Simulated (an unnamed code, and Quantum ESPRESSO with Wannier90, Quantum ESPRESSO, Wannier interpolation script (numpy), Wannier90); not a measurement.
**free-standing square Ni monolayer, spacing 2.976 A: Hall conductivities by two programs**

The same cell of free-standing square Ni monolayer, spacing 2.976 A goes through two programs. Which numbers are robust?

Method: PBE, plane waves, spinors with spin–orbit coupling; Wannier interpolation, in the unnamed code, and Quantum ESPRESSO with Wannier90.

## Step 1: Starting point

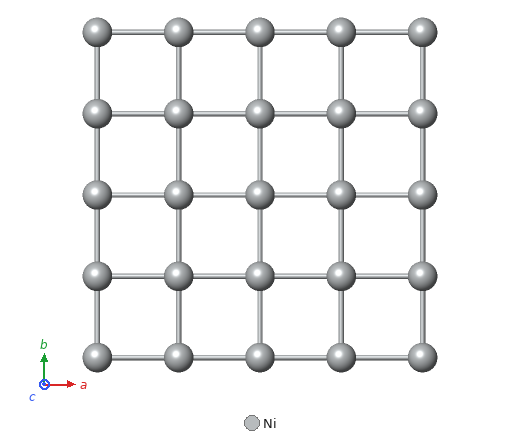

The cell as given, from above (nickel light grey). 4×4×1 cells are drawn. Some periodic images of atoms are drawn too.

The cell holds 1 atom: 1 Ni. Its edges and angles: a = 2.976 Å, b = 2.976 Å, c = 14.000 Å, α = 90.0°, β = 90.0°, γ = 90.0°. model lattice. Vacuum lies along c.

 

## Step 2: The state with spin–orbit coupling, the unnamed code

Anomalous and spin Hall currents need spin–orbit coupling here, so the states are spinors from the start. The run fixes the density and the energy scale for the windows of the Wannier step. With the coupling on, the direction of the moments lowers the symmetry and decides which components may be finite. A path through the zone is solved too, as a test for the model.

Starting order: parallel moments, majority spin along (0.00, 0.00, 1.00).

input.yaml

```yaml
crystal:
  lattice:
    - [2.976, 0.0, 0.0]
    - [0.0, 2.976, 0.0]
    - [0.0, 0.0, 14.0]
  atoms:
    - { symbol: Ni, position: [0.0, 0.0, 0.5], spin: 1.0, spin_axis: [0.0, 0.0, 1.0] }
kpoints:
  mp_grid: { grid: [7, 7, 1] }
  band_path:
    path: [[0.0, 0.0, 0.0], [0.0, 0.5, 0.0], [0.5, 0.5, 0.0], [0.0, 0.0, 0.0]]
    npoints: 15
scf:
  occupations: { method: fermi_dirac, width: 0.05 }
  n_extra_bands: 10
  max_iter: 120
hamiltonian:
  xc: pbe
  pseudopotentials: { kind: nc_fr }
magnetization:
  noncollinear: true
  spin_orbit: true
basis:
  ecutwfc: 1070.0
output:
  write_bands: true
  eigenvalues: true
checkpoint:
  write: ck
```

Started as:

```
$ dft run input.yaml --threads 2 --pin off --max-ram 6144MiB --backend cpu --events-out ev --progress --plain --runs-dir out
```

Numbers of over 12 decimals in the logs are rounded to 6 here.

The program printed:

```text
Warning: basis.ecutwfc = 1070 eV is below the records' recommended 1333.357926 eV, and the density's cutoff is lower with it unless basis.ecutrho_ratio is high enough to keep the records' density cutoff: compare with a run at a higher cutoff
scf.n_extra_bands = 10 over 18 filled bands (N_el = 18.0): the run solves 28 bands
Engine: dft, aarch64-unknown-linux-gnu
Pseudopotentials: kind: nc_fr
[...]
k-point 0: bands = [... 14 lower, -3.7543, -3.6322, -3.2435, -2.5781, -2.5648, -2.4929, -0.8029, -0.8002, ... 6 higher]
  k-point 1: bands = [... 14 lower, -3.6877, -3.6837, -3.2002, -2.7192, -2.6292, -2.5180, -0.3859, -0.3459, ... 6 higher]
  k-point 2: bands = [... 14 lower, -3.6351, -3.3599, -3.0979, -2.9891, -2.7686, -2.5029, 0.7414, 0.8053, ... 6 higher]
  k-point 9: bands = [... 14 lower, -2.9996, -2.9404, -2.9130, -2.5179, 0.6284, 0.7301, 2.4676, 2.5193, ... 6 higher]
[key lines of the parts left out:]
SCF converged after 16 iterations
Magnetization: |M| = 0.9672 μB,  M = (+0.0000, -0.0000, +0.9672) μB
Free energy (F): -4562.273323 eV
Fermi energy:    -2.686961 eV
```

Elapsed: 48 s, on 2 threads of Arm Neoverse V2, shared host; peak memory 0.95 GiB.

Numbers from this step:

```yaml
fermi_energy: -2.687 eV
magnetization: 0.9672 μB
```

The run ends ferromagnetic, in the typed pattern.

The cutoff lies under the one recommended for these potentials, to save time; total energies need not be converged at it.

## Step 3: Wannier functions

Hall sums need up to millions of k-points, far too many to solve directly. Wannier functions carry the Hamiltonian from a coarse mesh to any point. States in the frozen window are kept exactly on the mesh, and the wide outer window gives the s and p orbitals states to project on.

Trial orbitals: Ni 4s, Ni 4p and Ni 3d (18 spinor functions). The windows are counted from the Fermi energy of the run before: outer to 38.0 eV above it, frozen to 3.0 eV.

input.yaml, the sections that differ from step 2:

```yaml
kpoints:
  mp_grid: { grid: [7, 7, 1] }
checkpoint:
  read: ck
  post_process_only: true
output:
  wannier:
    kmesh: [5, 5, 1]
    projections:
      - { species: Ni, l: s, shell: 4 }
      - { species: Ni, l: p, shell: 4 }
      - { species: Ni, l: d, shell: 3 }
    seedname: w
    disentanglement:
      window: [-6.1, 35.31]
      frozen_window: [-6.1, 0.31]
      conv_tol: 1.0e-07
      mix: 1.0
    minimise: true
    conv_tol: 1.0e-05
    max_iter: 1500
    write_tb: true
    ahc: { kmesh: [15, 15, 1], sigma_tolerance_s_per_cm: 50.0 }
# crystal, scf, hamiltonian, magnetization, basis: as in step 2
```

The program printed:

```text
[...]
Ni: the file doesn't list 4p, so it is added from the neutral free atom
[...]
Crystal: 1 atoms, lattice volume = 123.992 Å³
Basis set: ecut = 1070 eV, 9787 PW (Γ)
Bands: 28, of which v1, the nominal top of the filled ones, is band 18 counted from 1 (17 counted from 0)
Symmetry: 8 space group operations + 8 with time reversal
[...]
k-points: 10 of 49 (time reversal used)
[...]
Wannier search: line search 1 of at most 1500: gauge-dependent spread (as the search counts it) 8.4584168 Å², largest recent change 2.5e0 Å² and fall left 2.6e-2 Å² against conv_tol 1.0e-5 Å², 0 stops escaped
WARN: <dir> by an estimate from the overlaps, the levels of the selected subspace lie 0.025 eV from the frozen bands on average, midway between mesh points. Up to 0.02 eV counts as a good interpolation. More projections, another frozen window or a finer output.wannier.kmesh can bring them closer
[key lines of the parts left out:]
Magnetization: |M| = 0.9672 μB,  M = (+0.0000, -0.0000, +0.9672) μB
Free energy (F): -4562.273323 eV
Fermi energy:    -2.686961 eV
```

Wall time 5.8 min (2 threads); peak memory 2.3 GiB.

This step gave:

| Item | Value |
| --- | --- |
| gauge-invariant spread | 13.43 Å² |
| total spread | 17.24 Å² |
| line searches of the spread | 51 |
| subspace iterations | 39 |
| mean miss of frozen states between mesh points | 0.02494 eV |

The run warns that some states missed the solver's threshold; the test on the path below shows whether that reached the model.

## Step 4: Sums over the zone

Now the model is summed over the zone. Several meshes show the convergence; the finer ones use the symmetry of the state to skip equivalent points.

A script picks the subspace from the projections, lowers the spread by a short descent, and takes spin and orbital operators from the orthonormalised projections. Pairs of states closer than 0.02 eV are damped in the spin and orbital sums (the key broadening serves the optics alone). Meshes are rounded to multiples of the Wannier mesh, and the results are averaged over the point group, which imposes its zeros and equalities. The tops of the windows are set anew from the energies on the Wannier mesh. The cell holds 14.0 Å along the normal, vacuum included. Logs give S/cm of that cell; tables and results give the sheet's conductance, and components with a current or field along the normal have no meaning. The axis is that of the majority spin, which the programs print as a positive magnetization.

berry.in

```
seed = w
model = projections
fermi_energy = -2.68696
temperature = 300
threads = 2
electrons = 10
moments = 0.000 -0.000 0.953
meshes = 55 55 1  115 115 1  175 175 1
reduce_mesh = true
outer_window = -6.1 35.07
frozen_window = -6.1 0.31
subspace_iterations = 15
spread_steps = 150
start = atomic
broadening = 0.05
plane = -0.5 -0.5 -0.0  1 0 0  0 1 0
plane_points = 61
node_window = 0.2
node_mesh = 14
tight_binding_limit = true
bands_file = bands.tsv
path = 0 0 0  0 0.5 0  0.5 0.5 0  0 0 0
check_window = 1.5
```

Started as:

```
$ python berry.py berry.in
```

The program printed:

```text
Wannier interpolation of Berry-phase quantities

 bands 148, functions 18, k-points 25 (5 5 1), neighbours 6
 states in the outer window: 114 to 139; frozen: 12 to 14
 subspace: Omega_I = 13.3211 A^2 after 15 iterations; least singular value of the projections 2.15e-01; spread descent 26 steps; share on the trial orbitals 0.9628
 total spread 21.6751 A^2
   n      centre (A)                     spread (A^2)
   1    0.0000    0.0000    7.0000     1.9632
   2    0.0000    0.0000    7.0000     1.9780
   3    0.0000    0.0000    7.0000     2.8343
   4    0.0000    0.0000    7.0000     2.8688
   5    0.0000    0.0000    7.0000     1.8059
   6    0.0000    0.0000    7.0000     1.8357
[...]
sums are averaged over 16 operations of the point group (8 with time reversal)
 Fermi level of the model for 10 electrons at 300 K: -2.6940 eV (-7 meV from the typed one)

 bands on the path within 1.5 eV of the Fermi level: miss against the run's own, r.m.s. 15.4 meV, largest 203 meV (782 levels)
 model ready after 3 s

 anomalous Hall conductivity at the Fermi level (S/cm)
   mesh            T = 0: yz          zx          xy    |  T: yz          zx          xy       seconds   points summed
   55   55    1          0.0         0.0       308.8  |         0.0         0.0       338.4       0.8      3025
  115  115    1          0.0         0.0       310.8  |         0.0         0.0       337.7       0.5      1950
  175  175    1          0.0         0.0       315.6  |         0.0         0.0       337.4       1.1      4275
 mesh 55 55 1: spin Hall z:xy x:yz y:zx     112.6       0.8       2.3; orbital     114.8     -63.0    -175.2; Nernst   0.000   0.000   0.677
 mesh 115 115 1: spin Hall z:xy x:yz y:zx     113.3       0.8       2.3; orbital     114.1     -63.0    -173.7; Nernst   0.000   0.000   0.653
 mesh 175 175 1: spin Hall z:xy x:yz y:zx     113.1       0.8       2.3; orbital     114.2     -63.0    -174.0; Nernst   0.000   0.000   0.637
 without the off-diagonal position elements, mesh 115 115 1, at T:         0.0         0.0       333.9
 largest part removed by the averaging on the shifted mesh 55 55 1 (noise of model and mesh): ahc 0, shc 0, ohc 1

 at the Fermi level, T = 300 K: states below 10.000, density of states 4.530 /eV a cell
 anomalous Nernst conductivity yz zx xy (A/(m K)):     0.000     0.000     0.637
 plasma energies xx yy zz (eV):    2.888    2.888    0.000
 spin moment of the model (muB):    0.000    0.000    1.017
 orbital moment about the atoms (muB):   0.0000   0.0000   0.2443
 spin Hall conductivity ((hbar/e) S/cm); rows current, columns field
   x         0.0        0.0        0.0
             0.0        0.0        0.8
             0.0       -2.3        0.0
   y         0.0        0.0       -0.8
             0.0        0.0        0.0
             2.3        0.0        0.0
   z         0.0      113.1        0.0
          -113.1        0.0        0.0
             0.0        0.0        0.0
 orbital (atom-centred) Hall conductivity ((hbar/e) S/cm); rows current, columns field
   x         0.0        0.0        0.0
             0.0        0.0      -63.0
             0.0      174.0        0.0
   y         0.0        0.0       63.0
             0.0        0.0        0.0
          -174.0        0.0        0.0
   z         0.0      114.2        0.0
          -114.2        0.0        0.0
             0.0        0.0        0.0
[...]
curvature map on 61 x 61 points: largest |Omega| x y z (A^2)        0.0        0.0       47.8

 touching points of neighbouring bands within 0.2 eV: 23 found (0 s; the search isn't exhaustive)
    k (fractional)              lower band  E-EF (eV)  Chern number
   0.2985  -0.4889   0.0000        9      -0.135 line or unresolved
  -0.4889   0.2985   0.0000        9      -0.135 line or unresolved
  -0.2734   0.2335   0.0000       11      -0.049 line or unresolved
   0.2335  -0.2734   0.0000       11      -0.049 line or unresolved
   0.2997  -0.2070   0.0000       11      -0.014 line or unresolved
  -0.2070   0.2997   0.0000       11      -0.014 line or unresolved
  -0.1191  -0.3597   0.0000       11       0.121 line or unresolved
  -0.3597  -0.1191   0.0000       11       0.121 line or unresolved
  -0.3341  -0.3471   0.0000        9      -0.177 line or unresolved
   0.2616   0.2445   0.0000       11      -0.057 line or unresolved
   0.2445   0.2616   0.0000       11      -0.057 line or unresolved
   0.1526  -0.3405   0.0000       11       0.073 line or unresolved
  -0.3405   0.1526   0.0000       11       0.073 line or unresolved
  -0.2583  -0.2476   0.0000       11      -0.058 line or unresolved
  -0.2476  -0.2583   0.0000       11      -0.058 line or unresolved
  -0.2987  -0.4830   0.0000        9      -0.136 line or unresolved
  -0.4830  -0.2987   0.0000        9      -0.136 line or unresolved
   0.0925   0.3723   0.0000       11       0.153 line or unresolved
   0.3723   0.0925   0.0000       11       0.153 line or unresolved
  -0.3264   0.3582   0.0000        9      -0.174 line or unresolved
   0.3582  -0.3264   0.0000        9      -0.174 line or unresolved
  -0.1208   0.3589   0.0000       11       0.119 line or unresolved
   0.3589  -0.1208   0.0000       11       0.119 line or unresolved

 done after 7 s
```

The job ended after 7.5 s (2 threads; peak memory 0.29 GiB).

The model follows the run's bands within 1.5 eV of the Fermi energy to 15 meV r.m.s. and 203 meV at worst, inside the 50 and 400 meV that were set as limits.

On the meshes from coarse to fine the Hall conductance at 300 K reads 1.223, 1.220 and 1.219 e²/h. The last step changes it by under 1 %, so at the Fermi energy the sum has settled for this model.

On the meshes from coarse to fine the spin Hall component z:xy at 300 K reads 0.407, 0.409 and 0.409 (hbar/e) e²/h. The last step changes it by under 1 %, so at the Fermi energy the sum has settled for this model.

T = 300 K, mesh [175, 175, 1]. Table of anomalous Hall conductivity, xy by shift of the Fermi energy, zero at the neutral filling:

```
shift of the Fermi energy (eV)  anomalous Hall conductivity, xy (e²/h)
                         -1.50                                    1.53
                         -1.25                                   -1.72
                         -1.00                                  -0.371
                         -0.75                                   -1.43
                         -0.50                                  -0.636
                         -0.25                                   0.559
                          0.00                                    1.22
                          0.25                                   0.404
                          0.50                                   0.129
                          0.75                                   0.076
                          1.00                                    0.05
                          1.25                                   0.036
                          1.50                                   0.027
```

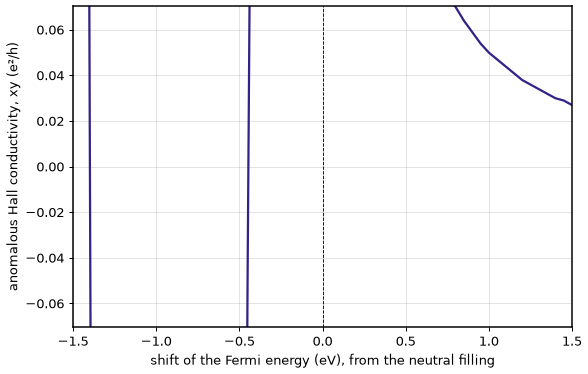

Anomalous Hall conductivity, xy, plotted against shift of the Fermi energy. Below 1 eV the curve runs off the scale.

T = 300 K, mesh [175, 175, 1]. Spin Hall conductivity, z:xy against shift of the Fermi energy, zero at the neutral filling:

```
shift of the Fermi energy (eV)  spin Hall conductivity, z:xy ((hbar/e) e²/h)
                         -1.50                                        -0.885
                         -1.25                                          0.45
                         -1.00                                        -0.073
                         -0.75                                        -0.584
                         -0.50                                        -0.245
                         -0.25                                         0.081
                          0.00                                         0.409
                          0.25                                          0.08
                          0.50                                         0.086
                          0.75                                         0.059
                          1.00                                         0.043
                          1.25                                         0.034
                          1.50                                         0.027
```

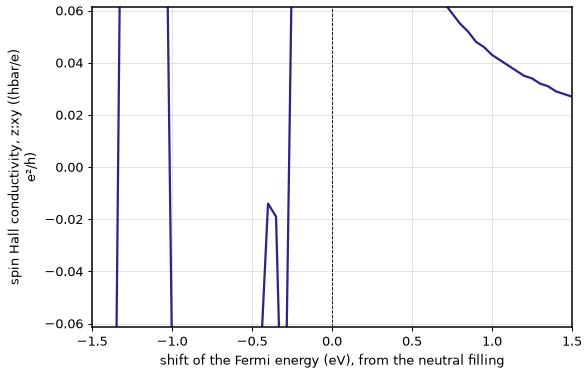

Spin Hall conductivity, z:xy, plotted against shift of the Fermi energy. Below 1 eV the curve runs off the scale.

## Step 5: The state with spin–orbit coupling, Quantum ESPRESSO

The second program starts from the same cell and the same pattern of moments (typed as fractions of the valence charge, somewhat larger).

Starting order: parallel moments, majority spin along (0.00, 0.00, 1.00).

scf.in

```
&control
  calculation = 'scf', prefix = 'w', outdir = './tmp', pseudo_dir = './pseudo'
/
&system
  ibrav = 0, nat = 1, ntyp = 1
  ecutwfc = 83
  occupations = 'smearing', smearing = 'fd', degauss = 0.003675
  nbnd = 29
  noncolin = .true., lspinorb = .true.
  starting_magnetization(1) = 0.083, angle1(1) = 0.0000, angle2(1) = 0.0000
/
&electrons
  conv_thr = 1e-09, mixing_beta = 0.4, mixing_mode = 'plain', electron_maxstep = 100
/
CELL_PARAMETERS angstrom
 2.97600000 0.00000000 0.00000000
 0.00000000 2.97600000 0.00000000
 0.00000000 0.00000000 14.00000000
ATOMIC_SPECIES
 Ni 1.0 Ni.upf
ATOMIC_POSITIONS crystal
 Ni 0.00000000 0.00000000 0.50000000
K_POINTS automatic
 7 7 1 0 0 0
```

Started as:

```
$ OMP_NUM_THREADS=1 mpirun -n 2 pw.x -nk 2 -in scf.in > scf.out
```

The program printed:

```text
[excerpt: banner, timings and solver notes left out]
Program PWSCF v.7.5 starts
     bravais-lattice index     =            0
     lattice parameter (alat)  =       5.6238  a.u.
     unit-cell volume          =     836.7399 (a.u.)^3
     number of atoms/cell      =            1
     number of atomic types    =            1
     number of electrons       =        18.00
     number of Kohn-Sham states=           29
[...]
Called by *egterg:
     Called by h_psi:
     General routines
     Parallel routines
=------------------------------------------------------------------------------=
   JOB DONE.
=------------------------------------------------------------------------------=
=------------------------------------------------------------------------------=
   JOB DONE.
=------------------------------------------------------------------------------=
[key lines of the parts left out:]
total magnetization       =     0.00    -0.00     0.99 Bohr mag/cell
!    total energy              =    -335.32641212 Ry
the Fermi energy is    -2.6709 ev
convergence has been achieved in  19 iterations
```

Read from the output:

| Property | Result |
| --- | --- |
| Fermi energy | -2.671 eV |
| magnetization | 0, 0, 0.99 μB |
| absolute magnetization | 1.06 μB |

The run ends ferromagnetic, in the typed pattern.

## Step 6: Non-self-consistent run

This interface needs every point of a uniform mesh, without symmetry, and many empty states for the outer window.

nscf.in

```
&control
  calculation = 'nscf', prefix = 'w', outdir = './tmp', pseudo_dir = './pseudo', verbosity = 'low'
/
&system
  ibrav = 0, nat = 1, ntyp = 1
  ecutwfc = 83
  occupations = 'smearing', smearing = 'fd', degauss = 0.003675
  nbnd = 89
  noncolin = .true., lspinorb = .true.
  starting_magnetization(1) = 0.083, angle1(1) = 0.0000, angle2(1) = 0.0000
  nosym = .true., noinv = .true.
/
&electrons
  conv_thr = 1e-09, mixing_beta = 0.4, mixing_mode = 'plain', electron_maxstep = 100, diago_full_acc = .true.
/
CELL_PARAMETERS angstrom
 2.97600000 0.00000000 0.00000000
 0.00000000 2.97600000 0.00000000
 0.00000000 0.00000000 14.00000000
ATOMIC_SPECIES
 Ni 1.0 Ni.upf
ATOMIC_POSITIONS crystal
 Ni 0.00000000 0.00000000 0.50000000
K_POINTS crystal
25
 0.0000000000 0.0000000000 0.0000000000 0.04000000
 0.0000000000 0.2000000000 0.0000000000 0.04000000
 0.0000000000 0.4000000000 0.0000000000 0.04000000
 ... (the rest of the uniform mesh)
```

Started as:

```
$ OMP_NUM_THREADS=1 mpirun -n 2 pw.x -nk 2 -in nscf.in > nscf.out
```

The program printed:

```text
[excerpt: banner, timings and solver notes left out]
[banner, memory and clock lines left out]
     bravais-lattice index     =            0
     lattice parameter (alat)  =       5.6238  a.u.
     unit-cell volume          =     836.7399 (a.u.)^3
     number of atoms/cell      =            1
     number of atomic types    =            1
     number of electrons       =        18.00
     number of Kohn-Sham states=           89
     kinetic-energy cutoff     =      83.0000  Ry
     charge density cutoff     =     332.0000  Ry
[...]
16.7735  16.8464  18.1251  18.1263  18.1510  18.1702  18.2135  18.2232
    18.3618  18.3675  19.9139  19.9721  19.9725  19.9972  20.1688  20.1894
    21.2543  21.2547  21.7222  21.7711  23.2637  23.2798  23.3939  23.4184
    23.4377  23.4645  23.4745  23.4809  23.9293  23.9312  24.5232  24.5284
    24.5320
     the Fermi energy is    -2.6516 ev
     (compare with:    -2.6709 eV, computed in scf)
     XML data file, pseudopotentials, collected wavefunctions
```

(Part 1 of 2 ends here.)

[Logs and program files are shortened in this print: banners, set-up blocks, solver, clock and traceback lines can be left out without a mark of their own.]

[Logs are printed without paths, hosts, clocks, repeated set-up lines and the standing remarks that a program may print on its own settings, such as how far it seeks lower states.]

[Hosts, paths, dates, database ids (printed as entryN), source tags and the programs' standing remarks are cut or masked in the printed files.]

[Where a cell is said to come from a database of computed structures, the database is the Materials Project.]

[Lattice constants of own cells that a recipe calls measured were typed without a cited source.]
